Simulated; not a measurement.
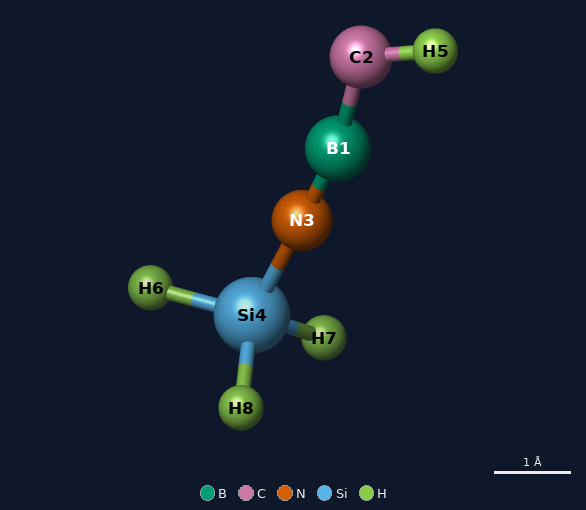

Orthographic view with a scale bar. Computed geometry: PBE-D4/def2-SVP optimisation. No frequency run is at hand to confirm it as a minimum.

Reconstruct the coordinates (Å) as seen: x to the right, y up, z towards the viewer, origin at the mean of the atomic positions.

```xyz
8
CH4BNSi
B    0.50   1.06   0.79
C    0.80   2.27   1.58
N    0.02   0.10   0.06
Si  -0.64  -1.15  -0.92
H    1.79   2.35   2.09
H   -1.99  -0.79  -1.49
H    0.31  -1.45  -2.04
H   -0.79  -2.38  -0.06
```

The calculation behind this (8 atoms in its input) took 30 s of wall time on 2 threads of Arm Neoverse V1. The host was shared, so the time is rough. The program was a development build.
